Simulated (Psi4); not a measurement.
**S2F2 (Difluorodisulfane): HF/3-21G**

Aim: the energy change on altering one bond length of S2F2 (Difluorodisulfane) at HF/3-21G, from 2 runs. 

The results are computed with Psi4 1.11.

**1. The molecule**

S2F2: 4 atoms, total charge 0, spin state singlet. SMILES: `FSSF`. The shape is that of a PBE0-D4/def2-TZVP optimisation.

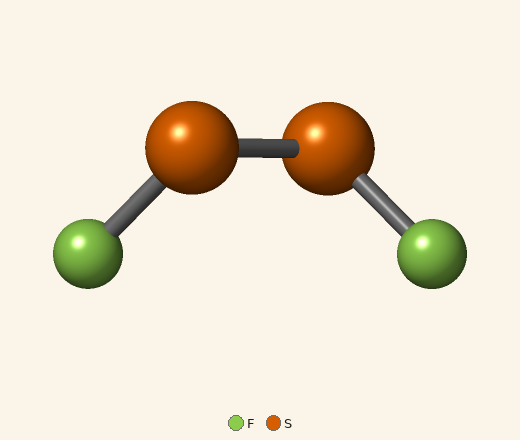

The structure, seen from a chosen angle (fluorine green, sulfur orange).

**2. A single-point energy at HF/3-21G**

input.inp

```
memory 1.6 GB

molecule mol {
  0 1
  F     -1.783750    -0.199930    -0.621590
  S     -0.467670     0.764150    -0.632370
  S      1.044990    -0.276390    -0.184720
  F      1.206410    -0.287820     1.438680
  symmetry c1
}

set globals {
  basis         3-21G
  puream        true
  e_convergence 1e-09
  d_convergence 1e-08
  scf_type      pk
}

e, wfn = energy("hf", return_wfn=True)
oeprop(wfn, "QUADRUPOLE", "DIPOLE", "LOWDIN_CHARGES", title="HF")
```

Started as:

```console
psi4 -i input.inp -o input.out -n 1
```

input.out:

```text
Psi4 1.11 release

   => Loading Basis Set <=

    Name: 3-21G
    Role: ORBITAL
    Keyword: BASIS

         ---------------------------------------------------------
                                   SCF
                              RHF Reference
                        1 Threads,   1525 MiB Core
         ---------------------------------------------------------

  ==> Geometry <==

    Molecular point group: c1
    Full point group: C1

    Geometry (in Angstrom), charge = 0, multiplicity = 1:

       Center              X                  Y                   Z               Mass
    ------------   -----------------  -----------------  -----------------  -----------------
         F           -1.857219769958    -0.262007372986    -0.517601813373    18.998403162730
         S           -0.541139769958     0.702072627014    -0.528381813373    31.972071174400
         S            0.971520230042    -0.338467372986    -0.080731813373    31.972071174400
         F            1.132940230042    -0.349897372986     1.542668186627    18.998403162730

  Running in c1 symmetry.

  Rotational constants: A =      0.37924  B =      0.09241  C =      0.08556 [cm^-1]
  Rotational constants: A =  11369.40702  B =   2770.44703  C =   2565.10315 [MHz]
  Nuclear repulsion =  230.128319113788450

  Charge       = 0
  Multiplicity = 1
  Electrons    = 50
  Nalpha       = 25
  Nbeta        = 25

  ==> Algorithm <==

  SCF Algorithm Type is PK.
  DIIS enabled.
  MOM disabled.
  Fractional occupation disabled.
  Guess Type is SAD.
  Energy threshold   = 1.00e-09
  Density threshold  = 1.00e-08
  Integral threshold = 1.00e-12

  ==> Primary Basis <==

  Basis Set: 3-21G
    Blend: 3-21G
    Number of shells: 24
    Number of basis functions: 44
    Number of Cartesian functions: 44
    Spherical Harmonics?: true
    Max angular momentum: 1

  ==> Integral Setup <==

  Using in-core PK algorithm.
   Calculation information:
      Number of atoms:                   4
      Number of AO shells:              24
      Number of primitives:             48
      Number of atomic orbitals:        44
      Number of basis functions:        44

      Integral cutoff                 1.00e-12
      Number of threads:                 1

  Performing in-core PK
  Using 981090 doubles for integral storage.
  We computed 33679 shell quartets total.
  Whereas there are 45150 unique shell quartets.

  ==> DiskJK: Disk-Based J/K Matrices <==

    J tasked:                  Yes
    K tasked:                  Yes
    wK tasked:                  No
    Memory [MiB]:             1144
    Schwarz Cutoff:          1E-12

  Minimum eigenvalue in the overlap matrix is 2.3581458464E-02.
  Reciprocal condition number of the overlap matrix is 7.4861937959E-03.
    Using symmetric orthogonalization.

  ==> Pre-Iterations <==

  SCF Guess: Superposition of Atomic Densities via on-the-fly atomic UHF (no occupation information).

   -------------------------
    Irrep   Nso     Nmo
   -------------------------
     A         44      44
   -------------------------
    Total      44      44
   -------------------------

  ==> Iterations <==

                        Total Energy        Delta E     RMS |[F,P]|

   @RHF iter SAD:  -988.55242408858544   -9.88552e+02   0.00000e+00
   @RHF iter   1:  -988.69773212756866   -1.45308e-01   8.43147e-03 DIIS/ADIIS
   @RHF iter   2:  -988.76500208556467   -6.72700e-02   5.65506e-03 DIIS/ADIIS
   @RHF iter   3:  -988.78357029087647   -1.85682e-02   8.04168e-04 DIIS/ADIIS
   @RHF iter   4:  -988.78561403187632   -2.04374e-03   2.27024e-04 DIIS/ADIIS
   @RHF iter   5:  -988.78579441421573   -1.80382e-04   6.17072e-05 DIIS
   @RHF iter   6:  -988.78580625422126   -1.18400e-05   1.04241e-05 DIIS
   @RHF iter   7:  -988.78580658121837   -3.26997e-07   1.86607e-06 DIIS
   @RHF iter   8:  -988.78580659620502   -1.49867e-08   6.36879e-07 DIIS
   @RHF iter   9:  -988.78580659824775   -2.04273e-09   1.48984e-07 DIIS
   @RHF iter  10:  -988.78580659834518   -9.74296e-11   3.26287e-08 DIIS
   @RHF iter  11:  -988.78580659834802   -2.84217e-12   8.98847e-09 DIIS
  Energy and wave function converged.

  ==> Post-Iterations <==

    Orbital Energies [Eh]
    ---------------------

    Doubly Occupied:

       1A    -91.434620     2A    -91.434038     3A    -26.182348
       4A    -26.182283     5A     -9.039604     6A     -9.037557
       7A     -6.713307     8A     -6.713215     9A     -6.708668
      10A     -6.708592    11A     -6.705856    12A     -6.705830
      13A     -1.612385    14A     -1.606397    15A     -1.163714
      16A     -0.892725    17A     -0.717148    18A     -0.696664
      19A     -0.695284    20A     -0.670768    21A     -0.665619
      22A     -0.609820    23A     -0.500703    24A     -0.445271
      25A     -0.429723

    Virtual:

      26A      0.109873    27A      0.122849    28A      0.144772
      29A      0.531888    30A      0.636206    31A      0.639970
      32A      0.648164    33A      0.649375    34A      0.703980
      35A      0.707226    36A      0.777169    37A      2.211597
      38A      2.213376    39A      2.258055    40A      2.273964
      41A      2.381351    42A      2.386619    43A      3.629338
      44A      3.651814

    Final Occupation by Irrep:
              A
    DOCC [    25 ]
    NA   [    25 ]
    NB   [    25 ]

  @RHF Final Energy:  -988.78580659834802

   => Energetics <=

    Nuclear Repulsion Energy =            230.1283191137884501
    One-Electron Energy =               -1829.2839742004343861
    Two-Electron Energy =                 610.3698484882979756
    Total Energy =                       -988.7858065983480174

Computation Completed

Properties will be evaluated at   0.000000,   0.000000,   0.000000 [a0]

Properties computed using the SCF density matrix

 Multipole Moments:

 ------------------------------------------------------------------------------------
     Multipole            Electronic (a.u.)      Nuclear  (a.u.)        Total (a.u.)
 ------------------------------------------------------------------------------------

 L = 1.  Multiply by 2.5417464519 to convert [e a0] to [Debye]
 Dipole X            :         -0.3331246            0.6946095            0.3614848
 Dipole Y            :         -0.2814450            0.5868381            0.3053931
 Dipole Z            :          0.4714787           -0.9830746           -0.5115959
 Magnitude           :                                                    0.6968979

 ------------------------------------------------------------------------------------

	total time  =          1 seconds =       0.02 minutes

Properties will be evaluated at   0.000000,   0.000000,   0.000000 [a0]

Properties computed using the HF density matrix

 Multipole Moments:

 ------------------------------------------------------------------------------------
     Multipole            Electronic (a.u.)      Nuclear  (a.u.)        Total (a.u.)
 ------------------------------------------------------------------------------------

 L = 1.  Multiply by 2.5417464519 to convert [e a0] to [Debye]
 Dipole X            :         -0.3331246            0.6946095            0.3614848
 Dipole Y            :         -0.2814450            0.5868381            0.3053931
 Dipole Z            :          0.4714787           -0.9830746           -0.5115959
 Magnitude           :                                                    0.6968979

 L = 2.  Multiply by 1.3450342976 to convert [e a0^2] to [Debye ang]
 Quadrupole XX       :       -251.7059645          222.7712749          -28.9346896
 Quadrupole XY       :         37.3312167          -37.5969738           -0.2657571
 Quadrupole XZ       :       -100.5585873           98.9234728           -1.6351145
 Quadrupole YY       :        -67.2611817           40.8499194          -26.4112623
 Quadrupole YZ       :         32.6951085          -32.6239543            0.0711541
 Quadrupole ZZ       :       -129.3793525          101.4214923          -27.9578603
 Traceless XX        :       -102.2571316          101.0903794           -1.1667522
 Traceless YY        :         82.1876512          -80.8309761            1.3566751
 Traceless ZZ        :         20.0694804          -20.2594033           -0.1899229

 ------------------------------------------------------------------------------------
  Lowdin Charges: (a.u.)
   Center  Symbol    Alpha    Beta     Spin     Total
       1     F     4.66666  4.66666  0.00000 -0.33332
       2     S     7.83334  7.83334  0.00000  0.33332
       3     S     7.83334  7.83334  0.00000  0.33332
       4     F     4.66666  4.66666  0.00000 -0.33332

  Total alpha = 25.00000, Total beta = 25.00000, Total charge = -0.00000

    Psi4 run time: 0:00:01.01
```

Wall time 2.6 s (1 thread of Intel Xeon Platinum 8259CL at 2.50GHz (Skylake/Cascade Lake), shared host); peak memory 0.19 GiB.

**3. The distorted shape**

calc.py

```python
import psi4

psi4.set_memory('1600 MB')
psi4.set_num_threads(1)
psi4.set_output_file('psi4.out', False)

m = psi4.geometry("""
0 1
F     -1.912886    -0.190786    -1.920308
S     -0.596806     0.773294    -1.931088
S      0.915854    -0.267246    -1.483438
F      1.206410    -0.287820     1.438680
symmetry c1
no_reorient
no_com
""")

options = {'puream': True, 'e_convergence': 1e-09, 'd_convergence': 1e-08, 'scf_type': 'pk'}
psi4.set_options(options)

energy_value, wavefunction = psi4.energy('hf/3-21G', molecule=m, return_wfn=True)
print(f'hf/3-21G energy: {energy_value:.10f} Eh')
for k, v in sorted(psi4.core.scalar_variables().items()):
    print(f'{k:45s} {v:18.10f}')
```

Started as:

```console
python calc.py
```

psi4.out:

```text
Psi4 1.11 release

   => Loading Basis Set <=

    Name: 3-21G
    Role: ORBITAL
    Keyword: BASIS

         ---------------------------------------------------------
                                   SCF
                              RHF Reference
                        1 Threads,   1525 MiB Core
         ---------------------------------------------------------

  ==> Geometry <==

    Molecular point group: c1
    Full point group: C1

    Geometry (in Angstrom), charge = 0, multiplicity = 1:

       Center              X                  Y                   Z               Mass
    ------------   -----------------  -----------------  -----------------  -----------------
         F           -1.912886000000    -0.190786000000    -1.920308000000    18.998403162730
         S           -0.596806000000     0.773294000000    -1.931088000000    31.972071174400
         S            0.915854000000    -0.267246000000    -1.483438000000    31.972071174400
         F            1.206410000000    -0.287820000000     1.438680000000    18.998403162730

  Running in c1 symmetry.

  Rotational constants: A =      0.15443  B =      0.04597  C =      0.03830 [cm^-1]
  Rotational constants: A =   4629.61682  B =   1378.02748  C =   1148.29861 [MHz]
  Nuclear repulsion =  199.515333393122233

  Charge       = 0
  Multiplicity = 1
  Electrons    = 50
  Nalpha       = 25
  Nbeta        = 25

  ==> Algorithm <==

  SCF Algorithm Type is PK.
  DIIS enabled.
  MOM disabled.
  Fractional occupation disabled.
  Guess Type is SAD.
  Energy threshold   = 1.00e-09
  Density threshold  = 1.00e-08
  Integral threshold = 1.00e-12

  ==> Primary Basis <==

  Basis Set: 3-21G
    Blend: 3-21G
    Number of shells: 24
    Number of basis functions: 44
    Number of Cartesian functions: 44
    Spherical Harmonics?: true
    Max angular momentum: 1

  ==> Integral Setup <==

  Using in-core PK algorithm.
   Calculation information:
      Number of atoms:                   4
      Number of AO shells:              24
      Number of primitives:             48
      Number of atomic orbitals:        44
      Number of basis functions:        44

      Integral cutoff                 1.00e-12
      Number of threads:                 1

  Performing in-core PK
  Using 981090 doubles for integral storage.
  We computed 28065 shell quartets total.
  Whereas there are 45150 unique shell quartets.

  ==> DiskJK: Disk-Based J/K Matrices <==

    J tasked:                  Yes
    K tasked:                  Yes
    wK tasked:                  No
    Memory [MiB]:             1144
    Schwarz Cutoff:          1E-12

  Minimum eigenvalue in the overlap matrix is 2.6446734814E-02.
  Reciprocal condition number of the overlap matrix is 8.5185684047E-03.
    Using symmetric orthogonalization.

  ==> Pre-Iterations <==

  SCF Guess: Superposition of Atomic Densities via on-the-fly atomic UHF (no occupation information).

   -------------------------
    Irrep   Nso     Nmo
   -------------------------
     A         44      44
   -------------------------
    Total      44      44
   -------------------------

  ==> Iterations <==

                        Total Energy        Delta E     RMS |[F,P]|

   @RHF iter SAD:  -987.95599116636481   -9.87956e+02   0.00000e+00
   @RHF iter   1:  -988.31743481769911   -3.61444e-01   1.48298e-02 DIIS/ADIIS
   @RHF iter   2:  -981.42794131368942    6.88949e+00   6.93759e-02 DIIS/ADIIS
   @RHF iter   3:  -988.48243012075648   -7.05449e+00   1.33265e-02 DIIS/ADIIS
   @RHF iter   4:  -988.60066044418227   -1.18230e-01   3.78283e-03 DIIS/ADIIS
   @RHF iter   5:  -988.61532530857505   -1.46649e-02   1.06479e-03 DIIS/ADIIS
   @RHF iter   6:  -988.61666020988287   -1.33490e-03   6.44727e-04 DIIS/ADIIS
   @RHF iter   7:  -988.61762292266633   -9.62713e-04   2.30858e-04 DIIS/ADIIS
   @RHF iter   8:  -988.61778959668970   -1.66674e-04   1.02330e-04 DIIS/ADIIS
   @RHF iter   9:  -988.61783228792854   -4.26912e-05   5.89729e-05 DIIS
   @RHF iter  10:  -988.61786240739502   -3.01195e-05   3.77034e-05 DIIS
   @RHF iter  11:  -988.61788682496581   -2.44176e-05   2.59044e-05 DIIS
   @RHF iter  12:  -988.61790426325479   -1.74383e-05   1.80821e-05 DIIS
   @RHF iter  13:  -988.61790910551463   -4.84226e-06   5.01574e-06 DIIS
   @RHF iter  14:  -988.61790927820380   -1.72689e-07   2.06550e-06 DIIS
   @RHF iter  15:  -988.61790933341035   -5.52066e-08   1.81389e-06 DIIS
   @RHF iter  16:  -988.61790935167585   -1.82655e-08   6.76958e-07 DIIS
   @RHF iter  17:  -988.61790935265049   -9.74637e-10   1.31537e-07 DIIS
   @RHF iter  18:  -988.61790935274837   -9.78844e-11   3.94781e-08 DIIS
   @RHF iter  19:  -988.61790935275781   -9.43601e-12   1.98981e-08 DIIS
   @RHF iter  20:  -988.61790935275997   -2.16005e-12   1.14370e-08 DIIS
   @RHF iter  21:  -988.61790935276167   -1.70530e-12   8.70615e-09 DIIS
  Energy and wave function converged.

  ==> Post-Iterations <==

    Orbital Energies [Eh]
    ---------------------

    Doubly Occupied:

       1A    -91.501393     2A    -91.459741     3A    -26.226753
       4A    -26.063935     5A     -9.102076     6A     -9.059239
       7A     -6.776177     8A     -6.771668     9A     -6.769658
      10A     -6.733255    11A     -6.728816    12A     -6.726368
      13A     -1.650132    14A     -1.393042    15A     -1.204402
      16A     -0.906963    17A     -0.726108    18A     -0.721261
      19A     -0.695853    20A     -0.552481    21A     -0.532952
      22A     -0.521453    23A     -0.520554    24A     -0.480732
      25A     -0.359974

    Virtual:

      26A     -0.121844    27A      0.075514    28A      0.100803
      29A      0.497734    30A      0.598503    31A      0.606283
      32A      0.614332    33A      0.633447    34A      0.675836
      35A      0.698670    36A      0.736548    37A      2.181726
      38A      2.220345    39A      2.308545    40A      2.309599
      41A      2.346752    42A      2.379854    43A      3.406605
      44A      3.598908

    Final Occupation by Irrep:
              A
    DOCC [    25 ]
    NA   [    25 ]
    NB   [    25 ]

  @RHF Final Energy:  -988.61790935276167

   => Energetics <=

    Nuclear Repulsion Energy =            199.5153333931222335
    One-Electron Energy =               -1767.8965178512289640
    Two-Electron Energy =                 579.7632751053449738
    Total Energy =                       -988.6179093527616715

Computation Completed

Properties will be evaluated at   0.000000,   0.000000,   0.000000 [a0]

Properties computed using the SCF density matrix

 Multipole Moments:

 ------------------------------------------------------------------------------------
     Multipole            Electronic (a.u.)      Nuclear  (a.u.)        Total (a.u.)
 ------------------------------------------------------------------------------------

 L = 1.  Multiply by 2.5417464519 to convert [e a0] to [Debye]
 Dipole X            :          2.1271559           -2.3688019           -0.2416460
 Dipole Y            :         -6.5731576            7.1607657            0.5876081
 Dipole Z            :        109.5562404         -111.4316089           -1.8753686
 Magnitude           :                                                    1.9800716

 ------------------------------------------------------------------------------------

	total time  =          1 seconds =       0.02 minutes
```

Standard output:

```text
hf/3-21G energy: -988.6179093528 Eh
CURRENT ENERGY                                   -988.6179093528
CURRENT REFERENCE ENERGY                         -988.6179093528
DD SOLVATION ENERGY                                 0.0000000000
HF KINETIC ENERGY                                 987.9057784633
HF POTENTIAL ENERGY                             -1976.5236878161
HF TOTAL ENERGY                                  -988.6179093528
HF VIRIAL RATIO                                     2.0007208490
NUCLEAR REPULSION ENERGY                          199.5153333931
ONE-ELECTRON ENERGY                             -1767.8965178512
PCM POLARIZATION ENERGY                             0.0000000000
PE ENERGY                                           0.0000000000
SCF ITERATION ENERGY                             -988.6179093528
SCF ITERATIONS                                     21.0000000000
SCF TOTAL ENERGY                                 -988.6179093528
TWO-ELECTRON ENERGY                               579.7632751053
```

Wall time 2.7 s (1 thread of Intel Xeon Platinum 8259CL at 2.50GHz (Skylake/Cascade Lake), shared host); peak memory 0.18 GiB.

**4. Outcome**

At HF/3-21G:

| quantity | value |
| --- | --- |
| first shape: total energy | -988.78581 Eh |
| first shape: dipole moment | 1.77 D |
| first shape: HOMO energy | -11.69 eV |
| first shape: LUMO energy | 2.99 eV |
| first shape: HOMO–LUMO gap | 14.68 eV |
| distorted shape: total energy | -988.61791 Eh |
| distorted shape: dipole moment | 5.03 D |
| distorted shape: HOMO energy | -9.80 eV |
| distorted shape: LUMO energy | -3.32 eV |
| distorted shape: HOMO–LUMO gap | 6.48 eV |
| energy change with the S3–F4 bond stretched from 1.631 to 2.937 Å | 4.569 eV |

One bond (distorted shape) is far stretched, which a spin-restricted single reference describes badly; a broken-symmetry solution may lie lower. With the S3–F4 bond stretched from 1.631 to 2.937 Å the energy rises by 4.57 eV (105 kcal/mol). The first shape isn't relaxed at this level, so the change isn't measured from a minimum. A restricted reference can't describe the breaking bond well at this length.
